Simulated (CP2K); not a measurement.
# Core excitations of tert-butanol, part 2 of 2

Wanted: line positions and strengths at the O K edge of tert-butanol.

CP2K 2026.2; core excitations of tert-butanol by linear-response TDDFT with core-valence separation.

So far. Step 4 (GW2X correction, O K edge): Against PBEh(45%) in aug-cc-pVDZ, the leading line moves by +5.20 eV, to 535.27 eV. Step 5 (Another functional, O K edge): Against PBEh(45%) in aug-cc-pVDZ, the leading line moves by +2.72 eV, to 532.79 eV.

**6. Another basis, O K edge**

Level of this step: core excitations by linear-response TDDFT with core-valence separation, all-electron GAPW, PBEh(45%) (CP2K).

Changed: basis from aug-cc-pVDZ to pc-2.

Contents of run.inp:

```
&GLOBAL
  PROJECT mol
  RUN_TYPE ENERGY
  PRINT_LEVEL LOW
  PREFERRED_DIAG_LIBRARY SCALAPACK
&END GLOBAL
&FORCE_EVAL
  &DFT
    BASIS_SET_FILE_NAME EMSL_BASIS_SETS
    POTENTIAL_FILE_NAME POTENTIAL
    AUTO_BASIS RI_XAS MEDIUM
    CHARGE 0
    &MGRID
      CUTOFF 300
      REL_CUTOFF 50
      NGRIDS 5
    &END MGRID
    &QS
      METHOD GAPW
    &END QS
    &POISSON
      PERIODIC NONE
      PSOLVER WAVELET
    &END POISSON
    &SCF
      SCF_GUESS ATOMIC
      EPS_SCF 1.0E-07
      MAX_SCF 60
    &END SCF
    &XC
      &XC_FUNCTIONAL
        &HYB_GGA_XC_PBEH
          _BETA 0.45
        &END HYB_GGA_XC_PBEH
      &END XC_FUNCTIONAL
      &HF
        FRACTION 0.45
        &MEMORY
          MAX_MEMORY 6000
        &END MEMORY
      &END HF
    &END XC
    &XAS_TDP
      &DONOR_STATES
        DEFINE_EXCITED BY_INDEX
        ATOM_LIST 5
        STATE_TYPES 1s
        N_SEARCH 5
        LOCALIZE
      &END DONOR_STATES
      TAMM_DANCOFF T
      N_EXCITED 30
      GRID O 150 200
      &KERNEL
        RI_REGION 3
        &XC_FUNCTIONAL
          &HYB_GGA_XC_PBEH
            _BETA 0.45
          &END HYB_GGA_XC_PBEH
        &END XC_FUNCTIONAL
        &EXACT_EXCHANGE
          FRACTION 0.45
        &END EXACT_EXCHANGE
      &END KERNEL
    &END XAS_TDP
    &LOCALIZE
    &END LOCALIZE
  &END DFT
  &SUBSYS
    &CELL
      ABC 13 13 13
      PERIODIC NONE
    &END CELL
    &TOPOLOGY
      &CENTER_COORDINATES
      &END CENTER_COORDINATES
    &END TOPOLOGY
    &COORD
      C    -0.169015   -1.380706   -0.431951
      C    -0.098728    0.008136    0.214276
      C    -0.600225    1.093712   -0.743376
      C     1.320800    0.317448    0.686628
      O    -0.903908    0.020566    1.429343
      H     0.466620   -1.433810   -1.327460
      H     0.167140   -2.147269    0.278631
      H    -1.197970   -1.621312   -0.738562
      H    -0.563500    2.074560   -0.251303
      H     0.017081    1.136176   -1.652028
      H    -1.638121    0.898533   -1.052015
      H     2.016290    0.329105   -0.163247
      H     1.658391   -0.438661    1.407130
      H     1.350224    1.299861    1.175811
      H    -1.825080   -0.156339    1.168123
    &END COORD
    &KIND C
      BASIS_SET pc-2
      POTENTIAL ALL
    &END KIND
    &KIND O
      BASIS_SET pc-2
      POTENTIAL ALL
    &END KIND
    &KIND H
      BASIS_SET pc-2
      POTENTIAL ALL
    &END KIND
  &END SUBSYS
&END FORCE_EVAL
```

The run is started by

```console
> OMP_NUM_THREADS=2 cp2k.psmp -i run.inp -o run.out
```

Numbers of over 12 decimals in the logs are rounded to 6 here.

The log of the run:

```text
 [... SCF ...]
 Total energy:                                              -233.520205
 [...]
  # Start of calculations for donor state of type 1s for atom   5 of kind O
    The following localized MO(s) have been associated with the donor state(s)
    based on the overlap with the components of a minimal STO basis:
                                             Spin   MO index     overlap(sum)
                                                1          1          0.99929
    The next best overlap for spin 1 is 0.00000 for MO with index    1
    Mulliken population analysis retricted to the associated MO(s) yields:
                                                  Spin  MO index     charge
                                                     1         1      1.000
    Calculations done:
    First singlet XAS excitation energy (eV):                529.607229
  !===========================================================================!
  !     End of TDDFPT driven X-rays absorption spectroscopy calculations      !
  !===========================================================================!
 ENERGY| Total FORCE_EVAL ( QS ) energy [hartree]           -233.520205
```

Run time: 2.6 min. Hardware: 2 threads of Intel Xeon Platinum 8488C (Sapphire Rapids), shared host; peak memory 4.1 GiB; 4.7 min of CPU time.

Against PBEh(45%) in aug-cc-pVDZ, the leading line moves by -0.46 eV, to 529.61 eV; the strength of O5's goes from 0.0178 to 0.0214.

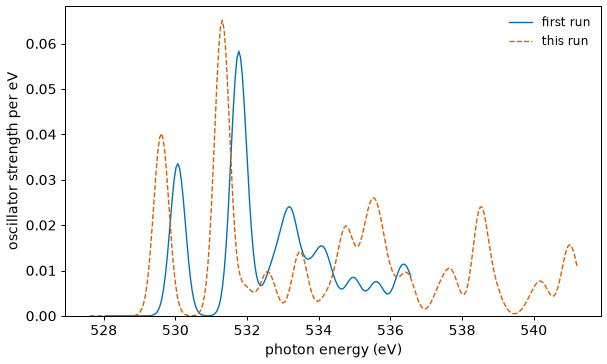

This run beside the first.

**7. Scalar relativity, O K edge**

Changed: relativity from none to ZORA.

Contents of run.inp:

```
&GLOBAL
  PROJECT mol
  RUN_TYPE ENERGY
  PRINT_LEVEL LOW
  PREFERRED_DIAG_LIBRARY SCALAPACK
&END GLOBAL
&FORCE_EVAL
  &DFT
    BASIS_SET_FILE_NAME EMSL_BASIS_SETS
    POTENTIAL_FILE_NAME POTENTIAL
    AUTO_BASIS RI_XAS MEDIUM
    CHARGE 0
    &MGRID
      CUTOFF 300
      REL_CUTOFF 50
      NGRIDS 5
    &END MGRID
    &QS
      METHOD GAPW
    &END QS
    &POISSON
      PERIODIC NONE
      PSOLVER WAVELET
    &END POISSON
    &SCF
      SCF_GUESS ATOMIC
      EPS_SCF 1.0E-07
      MAX_SCF 60
    &END SCF
    &RELATIVISTIC
      METHOD ZORA
      ZORA_TYPE MP
      TRANSFORMATION ATOM
    &END RELATIVISTIC
    &XC
      &XC_FUNCTIONAL
        &HYB_GGA_XC_PBEH
          _BETA 0.45
        &END HYB_GGA_XC_PBEH
      &END XC_FUNCTIONAL
      &HF
        FRACTION 0.45
        &MEMORY
          MAX_MEMORY 6000
        &END MEMORY
      &END HF
    &END XC
    &XAS_TDP
      &DONOR_STATES
        DEFINE_EXCITED BY_INDEX
        ATOM_LIST 5
        STATE_TYPES 1s
        N_SEARCH 5
        LOCALIZE
      &END DONOR_STATES
      TAMM_DANCOFF T
      N_EXCITED 30
      GRID O 150 200
      &KERNEL
        RI_REGION 3
        &XC_FUNCTIONAL
          &HYB_GGA_XC_PBEH
            _BETA 0.45
          &END HYB_GGA_XC_PBEH
        &END XC_FUNCTIONAL
        &EXACT_EXCHANGE
          FRACTION 0.45
        &END EXACT_EXCHANGE
      &END KERNEL
    &END XAS_TDP
    &LOCALIZE
    &END LOCALIZE
  &END DFT
  &SUBSYS
    &CELL
      ABC 13 13 13
      PERIODIC NONE
    &END CELL
    &TOPOLOGY
      &CENTER_COORDINATES
      &END CENTER_COORDINATES
    &END TOPOLOGY
    &COORD
      C    -0.169015   -1.380706   -0.431951
      C    -0.098728    0.008136    0.214276
      C    -0.600225    1.093712   -0.743376
      C     1.320800    0.317448    0.686628
      O    -0.903908    0.020566    1.429343
      H     0.466620   -1.433810   -1.327460
      H     0.167140   -2.147269    0.278631
      H    -1.197970   -1.621312   -0.738562
      H    -0.563500    2.074560   -0.251303
      H     0.017081    1.136176   -1.652028
      H    -1.638121    0.898533   -1.052015
      H     2.016290    0.329105   -0.163247
      H     1.658391   -0.438661    1.407130
      H     1.350224    1.299861    1.175811
      H    -1.825080   -0.156339    1.168123
    &END COORD
    &KIND C
      BASIS_SET aug-cc-pVDZ
      POTENTIAL ALL
    &END KIND
    &KIND O
      BASIS_SET aug-cc-pVDZ
      POTENTIAL ALL
    &END KIND
    &KIND H
      BASIS_SET aug-cc-pVDZ
      POTENTIAL ALL
    &END KIND
  &END SUBSYS
&END FORCE_EVAL
```

The log of the run:

```text
 [... SCF ...]
 Total energy:                                              -233.613731
 [...]
  # Start of calculations for donor state of type 1s for atom   5 of kind O
    The following localized MO(s) have been associated with the donor state(s)
    based on the overlap with the components of a minimal STO basis:
                                             Spin   MO index     overlap(sum)
                                                1          1          0.99343
    The next best overlap for spin 1 is 0.00000 for MO with index    1
    Mulliken population analysis retricted to the associated MO(s) yields:
                                                  Spin  MO index     charge
                                                     1         1      0.993
    Calculations done:
    First singlet XAS excitation energy (eV):                531.019524
  !===========================================================================!
  !     End of TDDFPT driven X-rays absorption spectroscopy calculations      !
  !===========================================================================!
 ENERGY| Total FORCE_EVAL ( QS ) energy [hartree]           -233.613731
```

It took 92 s on 2 threads; peak memory 2.1 GiB; 2.7 min of CPU time.

Against PBEh(45%) in aug-cc-pVDZ, the leading line moves by +0.95 eV, to 531.02 eV.

**8. The O K edge level by level**

| level | exact exchange (%) | O5 (eV) |
| --- | --- | --- |
| PBEh(45%) | 45 | 530.07 |
| BHandHLYP | 50 | 532.79 |
| PBEh(45%) + GW2X | 45 | 535.27 |

Leading lines.

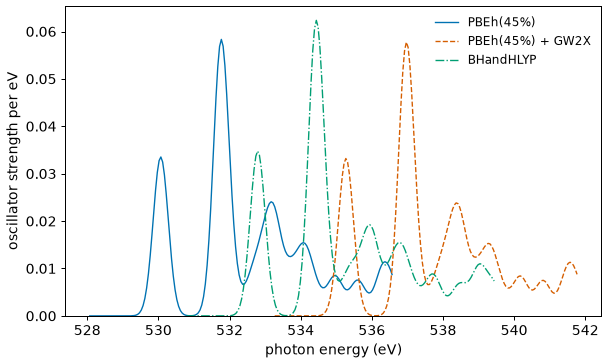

The spectrum at each level.

**9. Summary of results**

```json
{
 "O 1s ionisation energy, PBEh(45%) + GW2X": "O5 538.05 eV",
 "O K edge, leading lines, PBEh(45%) + GW2X": "O5 535.27 eV"
}
```

ZORA raises the O K line by 0.95 eV in this basis. At the O K edge the leading line of O5 moves from 530.1 eV (PBEh(45%)) to 532.8 eV (BHandHLYP); with GW2X it lies at 535.3 eV (PBEh(45%)). Lines are vertical, at one geometry, with no vibrational structure. GW2X ionisation energies and lines can be off by 1 to 2 eV either way, and a good line position may hide errors that cancel. These values hold no scalar relativity, about 0.4 eV for O 1s. Rydberg lines, and the discretised continuum above threshold, depend on the basis and the box.

[Banner, clock and machine lines of the logs are left out without a mark of their own.]

[Logs are printed without paths, hosts, clocks, repeated set-up lines and the standing remarks that a program may print on its own settings, such as how far it seeks lower states.]

[Hosts, paths, dates, database ids (printed as entryN), source tags and the programs' standing remarks are cut or masked in the printed files.]
